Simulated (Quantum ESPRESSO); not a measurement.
# Carriers in C, part 4 of 5

Aim: where do the bands of C have their extrema, how heavy are electrons and holes, and what Seebeck coefficient follows?

Quantum ESPRESSO 7.5; DFT PBEsol, scalar-relativistic, plane waves, GBRV ultrasoft pseudopotentials.

So far, gap on the ground-state mesh (eV): step 2 (a first look on a coarse mesh) 4.01; step 3 (relaxation) 4.07. The relaxed cell has a = 3.554 Å (conventional setting).

### 6. Bands along a path

The levels are followed along a path through the zone.

A path through the symmetry points, for the eye.

bands.in reads:

```
&CONTROL
  verbosity = 'high'
  calculation = 'bands'
  prefix      = 'x'
  outdir      = './tmp'
  pseudo_dir  = './pseudo'
/
&SYSTEM
  nbnd = 12
  ibrav       = 0
  nat         = 2
  ntyp        = 1
  ecutwfc     = 45.0
  ecutrho     = 270.0
  occupations = 'fixed'
/
&ELECTRONS
  diago_full_acc = .true.
  diago_thr_init = 1.0d-9
  conv_thr         = 1.0d-12
  mixing_beta      = 0.7
  electron_maxstep = 100
/
ATOMIC_SPECIES
 C      12.0110  C.upf
CELL_PARAMETERS angstrom
     0.000000000    1.777041141    1.777041141
     1.777041141    0.000000000    1.777041141
     1.777041141    1.777041141    0.000000000
ATOMIC_POSITIONS crystal
 C      0.000000000   0.000000000   0.000000000
 C      0.250000000   0.250000000   0.250000000
K_POINTS crystal
 50
   0.000000000  0.000000000  0.000000000 1
   0.062500000  0.000000000  0.062500000 1
   0.125000000  0.000000000  0.125000000 1
   0.187500000  0.000000000  0.187500000 1
   0.250000000  0.000000000  0.250000000 1
   0.312500000  0.000000000  0.312500000 1
   0.375000000  0.000000000  0.375000000 1
   0.437500000  0.000000000  0.437500000 1
      [... 42 more points cut here ...]
```

On the command line:

```
> OMP_NUM_THREADS=1 mpirun -n 8 pw.x -nk 8 -in bands.in > bands.out
```

The log of the run:

```text
[banner, memory and clock lines left out]
Program PWSCF v.7.5

     Atomic positions and unit cell read from directory:
     ./tmp/x.save/

     Message from routine setup:
     using ibrav=0 with symmetry is DISCOURAGED, use correct ibrav instead

     G-vector sticks info

     bravais-lattice index     =            0
     lattice parameter (alat)  =       4.7491  a.u.
     unit-cell volume          =      75.7389 (a.u.)^3
     number of atoms/cell      =            2
     number of atomic types    =            1
     number of electrons       =         8.00
     number of Kohn-Sham states=           12
     kinetic-energy cutoff     =      45.0000  Ry
     charge density cutoff     =     270.0000  Ry
     Exchange-correlation= SLA  PW   PSX  PSC
                           (   1   4  10   8   0   0   0)

     celldm(1)=   4.749100  celldm(2)=   0.000000  celldm(3)=   0.000000
     celldm(4)=   0.000000  celldm(5)=   0.000000  celldm(6)=   0.000000

     crystal axes: (cart. coord. in units of alat)
               a(1) = (   0.000000   0.707107   0.707107 )
               a(2) = (   0.707107   0.000000   0.707107 )
               a(3) = (   0.707107   0.707107   0.000000 )

     reciprocal axes: (cart. coord. in units 2 pi/alat)
               b(1) = ( -0.707107  0.707107  0.707107 )
               b(2) = (  0.707107 -0.707107  0.707107 )
               b(3) = (  0.707107  0.707107 -0.707107 )

     PseudoPot. # 1 for C  read from file:
     ./pseudo/C.upf
     Pseudo is Ultrasoft + core correction, Zval =  4.0
     Using radial grid of  721 points,  4 beta functions with:
                l(1) =   0
                l(2) =   0
                l(3) =   1
                l(4) =   1
     Q(r) pseudized with  8 coefficients,  rinner =    1.100   1.100   1.100

     atomic species   valence    mass     pseudopotential
     C                 4.00    12.01100     C ( 1.00)

     48 Sym. Ops., with inversion, found (24 have fractional translation)

   Cartesian axes

     site n.     atom                  positions (alat units)
         1        C      tau(   1) = (   0.0000000   0.0000000   0.0000000  )
         2        C      tau(   2) = (   0.3535534   0.3535534   0.3535534  )

   Crystallographic axes

     site n.     atom                  positions (cryst. coord.)
         1        C      tau(   1) = (  0.0000000  0.0000000  0.0000000  )
         2        C      tau(   2) = (  0.2500000  0.2500000  0.2500000  )

     number of k points=    50
                       cart. coord. in units 2pi/alat
        k(    1) = (   0.0000000   0.0000000   0.0000000), wk =   0.0400000
        k(    2) = (   0.0000000   0.0883883   0.0000000), wk =   0.0400000
        k(    3) = (   0.0000000   0.1767767   0.0000000), wk =   0.0400000
        k(    4) = (  -0.0000000   0.2651650   0.0000000), wk =   0.0400000
        k(    5) = (   0.0000000   0.3535534   0.0000000), wk =   0.0400000
        k(    6) = (   0.0000000   0.4419417  -0.0000000), wk =   0.0400000
        [...]

                       cryst. coord.
        k(    1) = (   0.0000000   0.0000000   0.0000000), wk =   0.0400000
        k(    2) = (   0.0625000   0.0000000   0.0625000), wk =   0.0400000
        k(    3) = (   0.1250000   0.0000000   0.1250000), wk =   0.0400000
        k(    4) = (   0.1875000   0.0000000   0.1875000), wk =   0.0400000
        k(    5) = (   0.2500000   0.0000000   0.2500000), wk =   0.0400000
        k(    6) = (   0.3125000   0.0000000   0.3125000), wk =   0.0400000
        [...]

     Dense  grid:     5769 G-vectors     FFT dimensions: (  32,  32,  32)

     Smooth grid:     3119 G-vectors     FFT dimensions: (  24,  24,  24)

     Dynamical RAM for                 wfc:       0.07 MB

     Dynamical RAM for     wfc (w. buffer):       0.07 MB

     Dynamical RAM for           str. fact:       0.09 MB

     Dynamical RAM for           local pot:       0.00 MB

     Dynamical RAM for          nlocal pot:       0.09 MB

     Dynamical RAM for                qrad:       0.38 MB

     Dynamical RAM for          rho,v,vnew:       1.01 MB

     Dynamical RAM for           G-vectors:       0.35 MB

     Dynamical RAM for          h,s,v(r/c):       0.03 MB

     Dynamical RAM for          <psi|beta>:       0.00 MB

     Dynamical RAM for                 psi:       0.14 MB

     Dynamical RAM for                hpsi:       0.14 MB

     Dynamical RAM for                spsi:       0.14 MB

     Dynamical RAM for      wfcinit/wfcrot:       0.14 MB

     Dynamical RAM for           addusdens:       0.57 MB

     The potential is recalculated from file :
     ./tmp/x.save/charge-density

     Starting wfcs are    8 randomized atomic wfcs +    4 random wfcs

     Band Structure Calculation
     Davidson diagonalization with overlap

     Computing kpt #:     1  of     7 on this pool

     Computing kpt #:     2  of     7 on this pool

     Computing kpt #:     3  of     7 on this pool

     Computing kpt #:     4  of     7 on this pool

     Computing kpt #:     5  of     7 on this pool

     Computing kpt #:     6  of     7 on this pool

     Computing kpt #:     7  of     7 on this pool

     ethr =  1.00E-09,  avg # of iterations = 15.0

     End of band structure calculation

          k = 0.0000 0.0000 0.0000 (   387 PWs)   bands (ev):

    -8.1302  13.5225  13.5225  13.5225  19.0904  19.0904  19.0904  27.1507
    32.6275  40.1419  40.1419  40.8984

          k = 0.0000 0.0884 0.0000 (   383 PWs)   bands (ev):

    -7.9846  12.9546  12.9546  13.1745  18.9735  19.7830  19.7830  27.2263
    32.8853  36.8992  40.3260  41.2402

          k = 0.0000 0.1768 0.0000 (   371 PWs)   bands (ev):

    -7.5490  11.7596  11.7596  12.2076  18.6664  21.3473  21.3473  27.0374
    33.5899  34.2001  40.8789  42.2565

          k =-0.0000 0.2652 0.0000 (   371 PWs)   bands (ev):

    -6.8266  10.4799  10.4799  10.7765  18.2724  23.2233  23.2233  25.7434
    33.3153  34.5656  41.7997  43.9059

     [... levels at further points cut ...]
          k = 0.0000 0.7071 0.0000 (   388 PWs)   bands (ev):

     0.6779   0.6779   7.1207   7.1207  18.1565  18.1565  30.4611  30.4611
    36.7948  36.7948  45.8789  45.8789

     XML data file, pseudopotentials, collected wavefunctions
```

It took 1 s on 8 MPI ranks of Arm Neoverse V1, shared host; peak memory 0.08 GiB.

Electronic bands along the path, in eV, zero at the Fermi or highest occupied level of the dense run; v1 is the highest filled band, c1 the lowest empty one:

```csv
point,v3,v2,v1,c1,c2,c3
Γ,0.00,0.00,0.00,5.57,5.57,5.57
X,-12.85,-6.40,-6.40,4.63,4.63,16.94
U,-11.81,-9.52,-5.45,5.56,10.72,14.46
jump to K,-11.81,-9.52,-5.45,5.56,10.72,14.46
Γ,0.00,0.00,0.00,5.57,5.57,5.57
L,-13.58,-2.84,-2.84,8.43,8.43,9.00
W,-12.01,-8.51,-8.51,10.51,10.51,12.45
X,-12.85,-6.40,-6.40,4.63,4.63,16.94
```

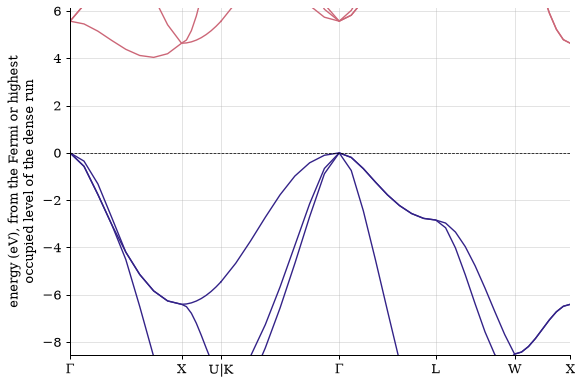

Electronic bands along the path; lines of filled and empty bands in two colours.

On this path the gap is indirect, 4.04 eV, with the valence top at Γ and the conduction bottom between Γ and X. The least direct gap is 5.57 eV.

### 7. Locating the extrema

An extremum need not lie on a mesh point. Small steps around each candidate give slope and curvature, and a Newton step moves towards the true extremum.

bands.in reads:

```
&CONTROL
  verbosity = 'high'
  calculation = 'bands'
  prefix      = 'x'
  outdir      = './tmp'
  pseudo_dir  = './pseudo'
/
&SYSTEM
  nbnd = 12
  ibrav       = 0
  nat         = 2
  ntyp        = 1
  ecutwfc     = 45.0
  ecutrho     = 270.0
  occupations = 'fixed'
/
&ELECTRONS
  diago_full_acc = .true.
  diago_thr_init = 1.0d-9
  conv_thr         = 1.0d-12
  mixing_beta      = 0.7
  electron_maxstep = 100
/
ATOMIC_SPECIES
 C      12.0110  C.upf
CELL_PARAMETERS angstrom
     0.000000000    1.777041141    1.777041141
     1.777041141    0.000000000    1.777041141
     1.777041141    1.777041141    0.000000000
ATOMIC_POSITIONS crystal
 C      0.000000000   0.000000000   0.000000000
 C      0.250000000   0.250000000   0.250000000
K_POINTS crystal
 19
   0.000000000  0.388888889  0.388888889 1
   0.000000000  0.412945150  0.412945150 1
   0.024056261  0.388888889  0.412945150 1
   0.024056261  0.412945150  0.388888889 1
   0.017010345  0.405899234  0.422909580 1
  -0.017010345  0.405899234  0.388888889 1
   0.017010345  0.422909580  0.405899234 1
  -0.017010345  0.388888889  0.405899234 1
   0.034020691  0.405899234  0.405899234 1
   0.000000000  0.371878543  0.405899234 1
   0.000000000  0.364832628  0.364832628 1
  -0.024056261  0.388888889  0.364832628 1
  -0.024056261  0.364832628  0.388888889 1
  -0.017010345  0.371878543  0.354868198 1
   0.017010345  0.371878543  0.388888889 1
  -0.017010345  0.354868198  0.371878543 1
   0.017010345  0.388888889  0.371878543 1
  -0.034020691  0.371878543  0.371878543 1
   0.000000000  0.405899234  0.371878543 1
```

The log of the run:

```text
[banner, memory and clock lines left out]
Program PWSCF v.7.5

     Atomic positions and unit cell read from directory:
     ./tmp/x.save/

     Message from routine setup:
     using ibrav=0 with symmetry is DISCOURAGED, use correct ibrav instead

     G-vector sticks info

     bravais-lattice index     =            0
     lattice parameter (alat)  =       4.7491  a.u.
     unit-cell volume          =      75.7389 (a.u.)^3
     number of atoms/cell      =            2
     number of atomic types    =            1
     number of electrons       =         8.00
     number of Kohn-Sham states=           12
     kinetic-energy cutoff     =      45.0000  Ry
     charge density cutoff     =     270.0000  Ry
     Exchange-correlation= SLA  PW   PSX  PSC
                           (   1   4  10   8   0   0   0)

     celldm(1)=   4.749100  celldm(2)=   0.000000  celldm(3)=   0.000000
     celldm(4)=   0.000000  celldm(5)=   0.000000  celldm(6)=   0.000000

     crystal axes: (cart. coord. in units of alat)
               a(1) = (   0.000000   0.707107   0.707107 )
               a(2) = (   0.707107   0.000000   0.707107 )
               a(3) = (   0.707107   0.707107   0.000000 )

     reciprocal axes: (cart. coord. in units 2 pi/alat)
               b(1) = ( -0.707107  0.707107  0.707107 )
               b(2) = (  0.707107 -0.707107  0.707107 )
               b(3) = (  0.707107  0.707107 -0.707107 )

     PseudoPot. # 1 for C  read from file:
     ./pseudo/C.upf
     Pseudo is Ultrasoft + core correction, Zval =  4.0
     Using radial grid of  721 points,  4 beta functions with:
                l(1) =   0
                l(2) =   0
                l(3) =   1
                l(4) =   1
     Q(r) pseudized with  8 coefficients,  rinner =    1.100   1.100   1.100

     atomic species   valence    mass     pseudopotential
     C                 4.00    12.01100     C ( 1.00)

     48 Sym. Ops., with inversion, found (24 have fractional translation)

   Cartesian axes

     site n.     atom                  positions (alat units)
         1        C      tau(   1) = (   0.0000000   0.0000000   0.0000000  )
         2        C      tau(   2) = (   0.3535534   0.3535534   0.3535534  )

   Crystallographic axes

     site n.     atom                  positions (cryst. coord.)
         1        C      tau(   1) = (  0.0000000  0.0000000  0.0000000  )
         2        C      tau(   2) = (  0.2500000  0.2500000  0.2500000  )

     number of k points=    19
                       cart. coord. in units 2pi/alat
        k(    1) = (   0.5499719  -0.0000000   0.0000000), wk =   0.1052632
        k(    2) = (   0.5839926   0.0000000  -0.0000000), wk =   0.1052632
        k(    3) = (   0.5499719   0.0340207   0.0000000), wk =   0.1052632
        k(    4) = (   0.5499719   0.0000000   0.0340207), wk =   0.1052632
        k(    5) = (   0.5740282   0.0240563  -0.0000000), wk =   0.1052632
        k(    6) = (   0.5740282  -0.0240563  -0.0000000), wk =   0.1052632
        [...]

                       cryst. coord.
        k(    1) = (   0.0000000   0.3888889   0.3888889), wk =   0.1052632
        k(    2) = (  -0.0000000   0.4129452   0.4129452), wk =   0.1052632
        k(    3) = (   0.0240563   0.3888889   0.4129452), wk =   0.1052632
        k(    4) = (   0.0240563   0.4129451   0.3888889), wk =   0.1052632
        k(    5) = (   0.0170103   0.4058992   0.4229096), wk =   0.1052632
        k(    6) = (  -0.0170103   0.4058992   0.3888889), wk =   0.1052632
        [...]

     Dense  grid:     5769 G-vectors     FFT dimensions: (  32,  32,  32)

     Smooth grid:     3119 G-vectors     FFT dimensions: (  24,  24,  24)

     Dynamical RAM for                 wfc:       0.07 MB

     Dynamical RAM for     wfc (w. buffer):       0.07 MB

     Dynamical RAM for           str. fact:       0.09 MB

     Dynamical RAM for           local pot:       0.00 MB

     Dynamical RAM for          nlocal pot:       0.09 MB

     Dynamical RAM for                qrad:       0.38 MB

     Dynamical RAM for          rho,v,vnew:       1.01 MB

     Dynamical RAM for           G-vectors:       0.35 MB

     Dynamical RAM for          h,s,v(r/c):       0.03 MB

     Dynamical RAM for          <psi|beta>:       0.00 MB

     Dynamical RAM for                 psi:       0.14 MB

     Dynamical RAM for                hpsi:       0.14 MB

     Dynamical RAM for                spsi:       0.14 MB

     Dynamical RAM for      wfcinit/wfcrot:       0.14 MB

     Dynamical RAM for           addusdens:       0.57 MB

     The potential is recalculated from file :
     ./tmp/x.save/charge-density

     Starting wfcs are    8 randomized atomic wfcs +    4 random wfcs

     Band Structure Calculation
     Davidson diagonalization with overlap

     Computing kpt #:     1  of     3 on this pool

     Computing kpt #:     2  of     3 on this pool

     Computing kpt #:     3  of     3 on this pool

     ethr =  1.00E-09,  avg # of iterations = 21.9

     End of band structure calculation

          k = 0.5500-0.0000 0.0000 (   387 PWs)   bands (ev):

    -2.6533   4.4319   7.5688   7.5688  17.5717  19.8156  29.0744  29.0744
    35.7184  36.9885  47.2692  47.3504

          k = 0.5840 0.0000-0.0000 (   383 PWs)   bands (ev):

    -1.9841   3.6036   7.3964   7.3964  17.6221  19.3504  29.5756  29.5756
    36.0067  37.0426  46.8566  46.8566

          k = 0.5500 0.0340 0.0000 (   387 PWs)   bands (ev):

    -2.6341   4.4262   7.5097   7.5437  17.6669  19.8970  28.9822  29.0738
    35.7330  36.9169  46.4548  47.2775

          k = 0.5500 0.0000 0.0340 (   387 PWs)   bands (ev):

    -2.6341   4.4262   7.5097   7.5437  17.6669  19.8970  28.9822  29.0738
    35.7330  36.9169  46.4548  47.2775

     [... levels at further points cut ...]
          k = 0.5500-0.0241 0.0241 (   388 PWs)   bands (ev):

    -2.6341   4.4258   7.4685   7.5861  17.6642  19.8989  29.0212  29.0347
    35.7315  36.9193  46.4226  47.3543

     XML data file, pseudopotentials, collected wavefunctions
```

The job ended after 0.87 s (8 MPI ranks; peak memory 0.08 GiB; 6.3 s of CPU time).

### 8. Search between mesh points

bands.in reads:

```
&CONTROL
  verbosity = 'high'
  calculation = 'bands'
  prefix      = 'x'
  outdir      = './tmp'
  pseudo_dir  = './pseudo'
/
&SYSTEM
  nbnd = 12
  ibrav       = 0
  nat         = 2
  ntyp        = 1
  ecutwfc     = 45.0
  ecutrho     = 270.0
  occupations = 'fixed'
/
&ELECTRONS
  diago_full_acc = .true.
  diago_thr_init = 1.0d-9
  conv_thr         = 1.0d-12
  mixing_beta      = 0.7
  electron_maxstep = 100
/
ATOMIC_SPECIES
 C      12.0110  C.upf
CELL_PARAMETERS angstrom
     0.000000000    1.777041141    1.777041141
     1.777041141    0.000000000    1.777041141
     1.777041141    1.777041141    0.000000000
ATOMIC_POSITIONS crystal
 C      0.000000000   0.000000000   0.000000000
 C      0.250000000   0.250000000   0.250000000
K_POINTS crystal
 19
   0.000000000  0.368829133  0.368829133 1
   0.000000000  0.376847887  0.376847887 1
   0.008018754  0.368829133  0.376847887 1
   0.008018754  0.376847887  0.368829133 1
   0.005670115  0.374499249  0.380169364 1
  -0.005670115  0.374499249  0.368829133 1
   0.005670115  0.380169364  0.374499249 1
  -0.005670115  0.368829133  0.374499249 1
   0.011340230  0.374499249  0.374499249 1
   0.000000000  0.363159018  0.374499249 1
   0.000000000  0.360810380  0.360810380 1
  -0.008018754  0.368829133  0.360810380 1
  -0.008018754  0.360810380  0.368829133 1
  -0.005670115  0.363159018  0.357488903 1
   0.005670115  0.363159018  0.368829133 1
  -0.005670115  0.357488903  0.363159018 1
   0.005670115  0.368829133  0.363159018 1
  -0.011340230  0.363159018  0.363159018 1
   0.000000000  0.374499249  0.363159018 1
```

The log of the run:

```text
[banner, memory and clock lines left out]
Program PWSCF v.7.5

     Atomic positions and unit cell read from directory:
     ./tmp/x.save/

     Message from routine setup:
     using ibrav=0 with symmetry is DISCOURAGED, use correct ibrav instead

     G-vector sticks info

     bravais-lattice index     =            0
     lattice parameter (alat)  =       4.7491  a.u.
     unit-cell volume          =      75.7389 (a.u.)^3
     number of atoms/cell      =            2
     number of atomic types    =            1
     number of electrons       =         8.00
[...]
35.5649  36.9395  46.8349  47.5930

          k = 0.5216 0.0113-0.0000 (   387 PWs)   bands (ev):

    -3.1839   5.1205   7.7369   7.7419  17.5684  20.2605  28.5879  28.5986
    35.4620  36.8913  46.4885  47.7347

          k = 0.5216-0.0000 0.0113 (   387 PWs)   bands (ev):

    -3.1839   5.1205   7.7369   7.7419  17.5684  20.2605  28.5879  28.5986
    35.4620  36.8913  46.4885  47.7347

     [... levels at further points cut ...]
          k = 0.5216-0.0080 0.0080 (   387 PWs)   bands (ev):

    -3.1839   5.1205   7.7333   7.7456  17.5684  20.2606  28.5927  28.5939
    35.4620  36.8913  46.4884  47.7371

     XML data file, pseudopotentials, collected wavefunctions
```

Elapsed: 0.88 s, on 8 MPI ranks; peak memory 0.08 GiB.

(Continued in part 5 of 5.)

[Launcher and loader lines and one remark on files are left out of these logs.]

[Logs are printed without paths, hosts, clocks, repeated set-up lines and the standing remarks that a program may print on its own settings, such as how far it seeks lower states.]

[Hosts, paths, dates, database ids (printed as entryN), source tags and the programs' standing remarks are cut or masked in the printed files.]
